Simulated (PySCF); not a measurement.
# C₄H₈OSi: core binding energies at several levels of theory, part 2 of 4

PySCF 2.14.0. Atoms count from 0. The steps go on from the part before.

### Step 5. Core holes by ΔSCF: PBE0, X2C

The job: settings as JSON, then the geometry in Å.

```
{"job": {"kind": "xps", "xc": "PBE0"}, "charge": 0, "multiplicity": 1}
C      2.244691     0.746325     0.141831
C      1.148255     0.066503     0.432984
C      0.453980    -1.224458     0.514247
C     -0.258540     0.092298     0.820554
O     -1.195203     0.605484    -0.063763
Si    -2.773890     0.056077    -0.097227
H      2.256922     1.839063     0.186419
H      3.166074     0.238819    -0.158973
H      0.659208    -1.914959     1.340736
H      0.202150    -1.712637    -0.434749
H     -0.483903     0.282939     1.881340
H     -3.411649     0.215321     1.247231
H     -2.831576    -1.387708    -0.482784
H     -3.479523     0.888190    -1.106986
```

Method: delta-SCF UKS PBE0, pcX-2 on the ionised atom, pcseg-1 elsewhere, spin-free X2C.

Output:

```text
ground state, core basis on atom 0 (C), 159 functions
  cycle   1  E = -522.04722700  |g| = 5.97e-01
  cycle   2  E = -521.95143009  |g| = 9.28e-01
  cycle   3  E = -522.11851026  |g| = 9.20e-02
  cycle   4  E = -522.12008893  |g| = 3.67e-02
  cycle   5  E = -522.12042570  |g| = 5.83e-03
  cycle   6  E = -522.12043165  |g| = 2.25e-03
  cycle   7  E = -522.12043304  |g| = 5.57e-04
  cycle   8  E = -522.12043249  |g| = 2.16e-04
  E(ground) = -522.12008480 Eh
hole in C 1s of atom 0
  cycle   1  E = -510.89506465  |g| = 1.51e+00
  cycle   2  E = -510.39134483  |g| = 1.69e+00
  cycle   3  E = -511.41892223  |g| = 3.21e-01
  cycle   4  E = -511.45683488  |g| = 1.45e-01
  cycle   5  E = -511.46726109  |g| = 2.65e-02
  cycle   6  E = -511.46763178  |g| = 9.67e-03
  cycle   7  E = -511.46769343  |g| = 4.28e-03
  cycle   8  E = -511.46772905  |g| = 2.19e-03
  cycle   9  E = -511.46773939  |g| = 1.65e-03
  cycle  10  E = -511.46774373  |g| = 5.92e-04
  cycle  11  E = -511.46774438  |g| = 1.21e-04
  E(ion) = -511.46745260 Eh   <S^2> = 0.7769   hole on atom = 1.000   binding energy = 289.873 eV
ground state, core basis on atom 1 (C), 159 functions
  cycle   1  E = -522.12295355  |g| = 6.12e-02
  cycle   2  E = -522.12272387  |g| = 3.77e-02
  cycle   3  E = -522.12279321  |g| = 3.35e-02
  cycle   4  E = -522.12307582  |g| = 1.89e-03
  cycle   5  E = -522.12307628  |g| = 2.15e-04
  E(ground) = -522.12274810 Eh
hole in C 1s of atom 1
  cycle   1  E = -510.88552438  |g| = 1.53e+00
  cycle   2  E = -510.21440490  |g| = 1.86e+00
  cycle   3  E = -511.40004575  |g| = 3.71e-01
  cycle   4  E = -511.44278043  |g| = 1.90e-01
  cycle   5  E = -511.45875470  |g| = 4.57e-02
  cycle   6  E = -511.45968423  |g| = 1.23e-02
  cycle   7  E = -511.45980248  |g| = 5.82e-03
  cycle   8  E = -511.45987088  |g| = 4.07e-03
  cycle   9  E = -511.45992082  |g| = 1.98e-03
  cycle  10  E = -511.45993751  |g| = 7.13e-04
  cycle  11  E = -511.45993883  |g| = 2.18e-04
  E(ion) = -511.45966920 Eh   <S^2> = 0.7920   hole on atom = 1.000   binding energy = 290.157 eV
ground state, core basis on atom 2 (C), 159 functions
  cycle   1  E = -522.12056849  |g| = 5.95e-02
  cycle   2  E = -522.12052567  |g| = 2.19e-02
  cycle   3  E = -522.12052718  |g| = 2.17e-02
  cycle   4  E = -522.12063608  |g| = 3.45e-03
  cycle   5  E = -522.12063953  |g| = 2.12e-04
  E(ground) = -522.12026292 Eh
hole in C 1s of atom 2
  cycle   1  E = -510.88764518  |g| = 1.52e+00
  cycle   2  E = -510.29421695  |g| = 1.78e+00
  cycle   3  E = -511.38734676  |g| = 3.82e-01
  cycle   4  E = -511.42323799  |g| = 2.56e-01
  cycle   5  E = -511.45216935  |g| = 3.68e-02
  cycle   6  E = -511.45271471  |g| = 1.12e-02
  cycle   7  E = -511.45278609  |g| = 2.63e-03
  cycle   8  E = -511.45279083  |g| = 2.04e-03
  cycle   9  E = -511.45279324  |g| = 7.23e-04
  cycle  10  E = -511.45279374  |g| = 2.16e-04
  E(ion) = -511.45243714 Eh   <S^2> = 0.7643   hole on atom = 1.000   binding energy = 290.286 eV
ground state, core basis on atom 3 (C), 159 functions
  cycle   1  E = -522.12313971  |g| = 6.05e-02
  cycle   2  E = -522.12309668  |g| = 2.44e-02
  cycle   3  E = -522.12312935  |g| = 2.11e-02
  cycle   4  E = -522.12323113  |g| = 2.98e-03
  cycle   5  E = -522.12323261  |g| = 2.73e-04
  E(ground) = -522.12290527 Eh
hole in C 1s of atom 3
  cycle   1  E = -510.83383528  |g| = 1.52e+00
  cycle   2  E = -509.98041460  |g| = 1.98e+00
  cycle   3  E = -511.34059466  |g| = 3.57e-01
  cycle   4  E = -511.37739573  |g| = 2.01e-01
  cycle   5  E = -511.39712335  |g| = 5.62e-02
  cycle   6  E = -511.39858525  |g| = 1.10e-02
  cycle   7  E = -511.39865465  |g| = 2.67e-03
  cycle   8  E = -511.39866132  |g| = 1.60e-03
  cycle   9  E = -511.39866404  |g| = 1.04e-03
  cycle  10  E = -511.39866477  |g| = 2.53e-04
  E(ion) = -511.39834809 Eh   <S^2> = 0.7658   hole on atom = 1.000   binding energy = 291.830 eV
ground state, core basis on atom 4 (O), 159 functions
  cycle   1  E = -522.15133798  |g| = 9.33e-02
  cycle   2  E = -522.15110130  |g| = 5.06e-02
  cycle   3  E = -522.15119060  |g| = 4.60e-02
  cycle   4  E = -522.15155368  |g| = 3.75e-03
  cycle   5  E = -522.15155827  |g| = 8.36e-04
  cycle   6  E = -522.15155634  |g| = 2.16e-04
  E(ground) = -522.15159826 Eh
hole in O 1s of atom 4
  cycle   1  E = -501.57116963  |g| = 2.24e+00
  cycle   2  E = -501.09414317  |g| = 2.20e+00
  cycle   3  E = -502.33561440  |g| = 4.10e-01
  cycle   4  E = -502.37566970  |g| = 2.34e-01
  cycle   5  E = -502.40301449  |g| = 5.53e-02
  cycle   6  E = -502.40411608  |g| = 2.47e-02
  cycle   7  E = -502.40442457  |g| = 2.91e-03
  cycle   8  E = -502.40442852  |g| = 1.06e-03
  cycle   9  E = -502.40442929  |g| = 3.04e-04
  E(ion) = -502.40467706 Eh   <S^2> = 0.7585   hole on atom = 1.000   binding energy = 537.341 eV
ground state, core basis on atom 5 (Si), 170 functions
  cycle   1  E = -522.19023913  |g| = 2.16e-01
  cycle   2  E = -522.18950214  |g| = 9.19e-02
  cycle   3  E = -522.18930165  |g| = 9.44e-02
  cycle   4  E = -522.19094313  |g| = 7.52e-03
  cycle   5  E = -522.19095299  |g| = 7.85e-04
  cycle   6  E = -522.19095351  |g| = 1.97e-04
  E(ground) = -522.19094315 Eh
hole in Si 1s of atom 5
  cycle   1  E = -453.31468989  |g| = 4.38e+00
  cycle   2  E = -452.48992678  |g| = 2.26e+00
  cycle   3  E = -450.65257576  |g| = 1.99e+00
  cycle   4  E = -454.30646603  |g| = 3.80e-01
  cycle   5  E = -454.36003929  |g| = 2.32e-01
  cycle   6  E = -454.37983640  |g| = 9.95e-02
  cycle   7  E = -454.38396611  |g| = 1.34e-02
  cycle   8  E = -454.38404601  |g| = 5.96e-03
  cycle   9  E = -454.38406168  |g| = 1.98e-03
  cycle  10  E = -454.38406377  |g| = 9.54e-04
  cycle  11  E = -454.38406457  |g| = 2.67e-04
  E(ion) = -454.38406689 Eh   <S^2> = 0.7519   hole on atom = 1.000   binding energy = 1845.119 eV
hole in Si 2p of atom 5
  cycle   1  E = -517.92682374  |g| = 1.22e+00
  cycle   2  E = -517.42019386  |g| = 1.27e+00
  cycle   3  E = -518.12339012  |g| = 4.49e-01
  cycle   4  E = -518.24282307  |g| = 7.88e-02
  cycle   5  E = -518.24592320  |g| = 5.03e-02
  cycle   6  E = -518.24706499  |g| = 1.78e-02
  cycle   7  E = -518.24718630  |g| = 5.93e-03
  cycle   8  E = -518.24720034  |g| = 1.99e-03
  cycle   9  E = -518.24720189  |g| = 4.37e-04
  E(ion) = -518.24722375 Eh   <S^2> = 0.7528   hole on atom = 1.002   binding energy = 107.314 eV
  2p3/2 = 107.075 eV   2p1/2 = 107.692 eV
```

Run time: 1.9 min. Hardware: 1 thread of Arm Neoverse N1, shared host; peak memory 0.72 GiB.

The holes in one table. −ε is the ground-state orbital energy:

```tsv
hole	stands for	environment	ΔSCF (eV; 2p as the shell's mean)	−ε (eV)	⟨S²⟩
C1s on C0	C0	terminal =CH2 carbon	289.87	278.5	0.777
C1s on C1	C1	fully substituted alkene carbon	290.16	278.8	0.792
C1s on C2	C2	three-membered-ring carbon	290.29	278.7	0.764
C1s on C3	C3	three-membered-ring carbon	291.83	280.2	0.766
O1s on O4	O4	oxygen bonded to C, Si	537.34	523.2	0.758
Si1s on Si5	Si5	silicon bonded to O, 3 H	1845.12	1807.2	0.752
Si2p on Si5	Si5	silicon bonded to O, 3 H	107.28	100.0	0.753
```

With the spin-orbit splitting: Si5 2p3/2 107.07, 2p1/2 107.69 eV. The table gives each 2p level as the mean over the whole 2p shell (two parts 2p3/2, one part 2p1/2), which differs a little from the single hole in the log.

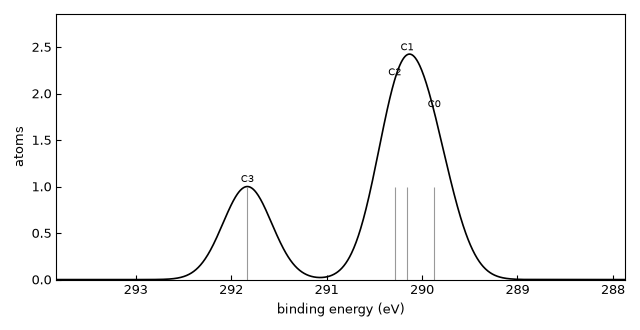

The C1s photoelectron lines, weighted by the number of atoms. Lines are broadened to a width of 0.60 eV (Gaussian).

### Step 6. X-ray photoelectron lines: PBE, X2C

The job, as its differences from that of step 5:

```diff
@@ -1,2 +1,2 @@
-{"job": {"kind": "xps", "xc": "PBE0"}, "charge": 0, "multiplicity": 1}
+{"job": {"kind": "xps", "xc": "PBE"}, "charge": 0, "multiplicity": 1}
 C      2.244691     0.746325     0.141831
```

Level: delta-SCF UKS PBE, pcX-2 on the ionised atom, pcseg-1 elsewhere, spin-free X2C.

Output:

```text
ground state, core basis on atom 0 (C), 159 functions
  cycle   1  E = -521.96485951  |g| = 7.23e-01
  cycle   2  E = -521.55520452  |g| = 1.57e+00
  cycle   3  E = -522.06657585  |g| = 2.19e-01
  cycle   4  E = -522.07653043  |g| = 8.17e-02
  cycle   5  E = -522.07800416  |g| = 2.99e-02
  cycle   6  E = -522.07818831  |g| = 1.62e-02
  cycle   7  E = -522.07825719  |g| = 3.16e-03
  cycle   8  E = -522.07826091  |g| = 6.25e-04
  cycle   9  E = -522.07825941  |g| = 1.21e-04
  E(ground) = -522.07778333 Eh
hole in C 1s of atom 0
  cycle   1  E = -510.86663127  |g| = 1.52e+00
  cycle   2  E = -508.44124094  |g| = 2.40e+00
  cycle   3  E = -511.08778729  |g| = 8.09e-01
  cycle   4  E = -511.31471340  |g| = 5.30e-01
  cycle   5  E = -511.42475529  |g| = 1.72e-01
  cycle   6  E = -511.43737218  |g| = 6.10e-02
  cycle   7  E = -511.43920814  |g| = 1.23e-02
  cycle   8  E = -511.43926912  |g| = 6.45e-03
  cycle   9  E = -511.43928601  |g| = 2.29e-03
  cycle  10  E = -511.43929083  |g| = 5.10e-04
  cycle  11  E = -511.43929019  |g| = 2.95e-04
  E(ion) = -511.43887837 Eh   <S^2> = 0.7684   hole on atom = 1.000   binding energy = 289.499 eV
ground state, core basis on atom 1 (C), 159 functions
  cycle   1  E = -522.08017189  |g| = 7.60e-02
  cycle   2  E = -522.07920439  |g| = 6.64e-02
  cycle   3  E = -522.07909922  |g| = 6.83e-02
  cycle   4  E = -522.08032918  |g| = 8.82e-03
  cycle   5  E = -522.08035078  |g| = 7.06e-04
  cycle   6  E = -522.08035147  |g| = 3.25e-04
  E(ground) = -522.07990135 Eh
hole in C 1s of atom 1
  cycle   1  E = -510.85704660  |g| = 1.54e+00
  cycle   2  E = -507.77936010  |g| = 2.63e+00
  cycle   3  E = -511.10538357  |g| = 7.09e-01
  cycle   4  E = -511.24625080  |g| = 6.17e-01
  cycle   5  E = -511.41621220  |g| = 1.64e-01
  cycle   6  E = -511.42898489  |g| = 4.92e-02
  cycle   7  E = -511.43003789  |g| = 2.46e-02
  cycle   8  E = -511.43027100  |g| = 5.49e-03
  cycle   9  E = -511.43028927  |g| = 2.29e-03
  cycle  10  E = -511.43029410  |g| = 1.02e-03
  cycle  11  E = -511.43029515  |g| = 5.87e-04
  cycle  12  E = -511.43029598  |g| = 2.47e-04
  E(ion) = -511.42991575 Eh   <S^2> = 0.7755   hole on atom = 1.000   binding energy = 289.801 eV
ground state, core basis on atom 2 (C), 159 functions
  cycle   1  E = -522.07817129  |g| = 7.36e-02
  cycle   2  E = -522.07798502  |g| = 3.36e-02
  cycle   3  E = -522.07774969  |g| = 4.50e-02
  cycle   4  E = -522.07821988  |g| = 1.14e-02
  cycle   5  E = -522.07825361  |g| = 8.20e-04
  cycle   6  E = -522.07825570  |g| = 3.78e-04
  E(ground) = -522.07774011 Eh
hole in C 1s of atom 2
  cycle   1  E = -510.85802833  |g| = 1.53e+00
  cycle   2  E = -509.35226669  |g| = 2.33e+00
  cycle   3  E = -511.24084687  |g| = 6.22e-01
  cycle   4  E = -511.28290752  |g| = 5.42e-01
  cycle   5  E = -511.42113853  |g| = 8.73e-02
  cycle   6  E = -511.42353277  |g| = 4.83e-02
  cycle   7  E = -511.42457581  |g| = 1.27e-02
  cycle   8  E = -511.42464505  |g| = 3.73e-03
  cycle   9  E = -511.42465262  |g| = 7.66e-04
  cycle  10  E = -511.42465239  |g| = 3.57e-04
  E(ion) = -511.42415341 Eh   <S^2> = 0.7614   hole on atom = 1.000   binding energy = 289.899 eV
ground state, core basis on atom 3 (C), 159 functions
  cycle   1  E = -522.08022307  |g| = 7.49e-02
  cycle   2  E = -522.07997467  |g| = 3.97e-02
  cycle   3  E = -522.07983075  |g| = 4.55e-02
  cycle   4  E = -522.08029854  |g| = 1.29e-02
  cycle   5  E = -522.08034210  |g| = 8.48e-04
  cycle   6  E = -522.08034246  |g| = 3.68e-04
  E(ground) = -522.07990501 Eh
hole in C 1s of atom 3
  cycle   1  E = -510.80580946  |g| = 1.53e+00
  cycle   2  E = -508.35327269  |g| = 2.77e+00
  cycle   3  E = -511.21651378  |g| = 5.57e-01
  cycle   4  E = -511.21272929  |g| = 5.63e-01
  cycle   5  E = -511.36489962  |g| = 1.19e-01
  cycle   6  E = -511.37056332  |g| = 5.08e-02
  cycle   7  E = -511.37167637  |g| = 1.60e-02
  cycle   8  E = -511.37178830  |g| = 3.86e-03
  cycle   9  E = -511.37179632  |g| = 9.37e-04
  cycle  10  E = -511.37179634  |g| = 2.46e-04
  E(ion) = -511.37136822 Eh   <S^2> = 0.7623   hole on atom = 1.000   binding energy = 291.394 eV
ground state, core basis on atom 4 (O), 159 functions
  cycle   1  E = -522.10792328  |g| = 1.16e-01
  cycle   2  E = -522.10694940  |g| = 8.45e-02
  cycle   3  E = -522.10686246  |g| = 8.81e-02
  cycle   4  E = -522.10820128  |g| = 8.31e-03
  cycle   5  E = -522.10821733  |g| = 2.55e-03
  cycle   6  E = -522.10821661  |g| = 8.97e-04
  cycle   7  E = -522.10821810  |g| = 2.03e-04
  E(ground) = -522.10821382 Eh
hole in O 1s of atom 4
  cycle   1  E = -501.53549961  |g| = 2.26e+00
  cycle   2  E = -499.86618873  |g| = 2.82e+00
  cycle   3  E = -502.02253724  |g| = 8.16e-01
  cycle   4  E = -502.16151037  |g| = 6.10e-01
  cycle   5  E = -502.34291112  |g| = 2.30e-01
  cycle   6  E = -502.36466661  |g| = 1.08e-01
  cycle   7  E = -502.37050795  |g| = 1.45e-02
  cycle   8  E = -502.37059094  |g| = 3.90e-03
  cycle   9  E = -502.37059967  |g| = 7.61e-04
  cycle  10  E = -502.37059915  |g| = 2.64e-04
  E(ion) = -502.37087428 Eh   <S^2> = 0.7568   hole on atom = 1.000   binding energy = 537.080 eV
ground state, core basis on atom 5 (Si), 170 functions
  cycle   1  E = -522.14826566  |g| = 2.74e-01
  cycle   2  E = -522.14633092  |g| = 1.27e-01
  cycle   3  E = -522.14296442  |g| = 1.80e-01
  cycle   4  E = -522.14900854  |g| = 1.96e-02
  cycle   5  E = -522.14907838  |g| = 4.38e-03
  cycle   6  E = -522.14908099  |g| = 1.86e-03
  cycle   7  E = -522.14908215  |g| = 4.55e-04
  E(ground) = -522.14904754 Eh
hole in Si 1s of atom 5
  cycle   1  E = -453.30650690  |g| = 4.41e+00
  cycle   2  E = -451.04715775  |g| = 2.91e+00
  cycle   3  E = -443.81598487  |g| = 3.32e+00
  cycle   4  E = -454.21967294  |g| = 5.43e-01
  cycle   5  E = -454.23745660  |g| = 5.82e-01
  cycle   6  E = -454.36172819  |g| = 2.21e-01
  cycle   7  E = -454.38601133  |g| = 2.62e-02
  cycle   8  E = -454.38629813  |g| = 1.35e-02
  cycle   9  E = -454.38635093  |g| = 9.13e-03
  cycle  10  E = -454.38639827  |g| = 2.61e-03
  cycle  11  E = -454.38640014  |g| = 5.56e-04
  cycle  12  E = -454.38640111  |g| = 1.02e-04
  E(ion) = -454.38638966 Eh   <S^2> = 0.7515   hole on atom = 1.000   binding energy = 1843.916 eV
hole in Si 2p of atom 5
  cycle   1  E = -517.89410620  |g| = 1.23e+00
  cycle   2  E = -516.04434951  |g| = 1.78e+00
  cycle   3  E = -517.83096725  |g| = 7.96e-01
  cycle   4  E = -518.19440334  |g| = 1.76e-01
  cycle   5  E = -518.20181523  |g| = 1.97e-01
  cycle   6  E = -518.21631589  |g| = 7.02e-02
  cycle   7  E = -518.21834089  |g| = 2.00e-02
  cycle   8  E = -518.21850258  |g| = 7.83e-03
  cycle   9  E = -518.21852953  |g| = 4.06e-03
  cycle  10  E = -518.21853811  |g| = 5.29e-04
  cycle  11  E = -518.21853838  |g| = 1.61e-04
  E(ion) = -518.21855161 Eh   <S^2> = 0.7520   hole on atom = 1.002   binding energy = 106.954 eV
  2p3/2 = 106.703 eV   2p1/2 = 107.329 eV
```

Wall time 62 s (1 thread of Arm Neoverse N1, shared host); peak memory 0.57 GiB.

Binding energies by hole, beside the orbital energy of the ground state; the difference holds orbital relaxation and, for a density functional, its self-interaction error:

```tsv
hole	stands for	environment	ΔSCF (eV; 2p as the shell's mean)	−ε (eV)	⟨S²⟩
C1s on C0	C0	terminal =CH2 carbon	289.50	269.2	0.768
C1s on C1	C1	fully substituted alkene carbon	289.80	269.5	0.775
C1s on C2	C2	three-membered-ring carbon	289.90	269.4	0.761
C1s on C3	C3	three-membered-ring carbon	291.39	270.9	0.762
O1s on O4	O4	oxygen bonded to C, Si	537.08	510.8	0.757
Si1s on Si5	Si5	silicon bonded to O, 3 H	1843.92	1784.0	0.752
Si2p on Si5	Si5	silicon bonded to O, 3 H	106.91	94.5	0.752
```

With the spin-orbit splitting: Si5 2p3/2 106.70, 2p1/2 107.33 eV. The table gives each 2p level as the mean over the whole 2p shell (two parts 2p3/2, one part 2p1/2), which differs a little from the single hole in the log.

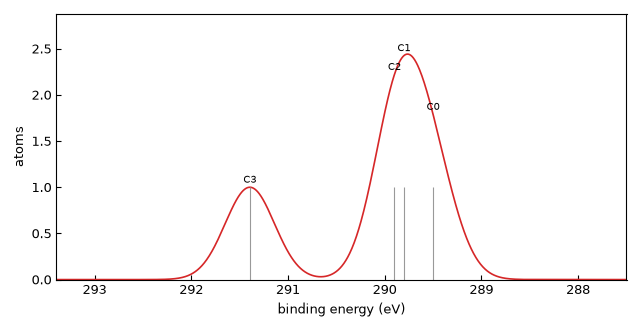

The C1s photoelectron lines, weighted by the number of atoms. Lines are broadened to a width of 0.60 eV (Gaussian).

[end of part 2 of 4]
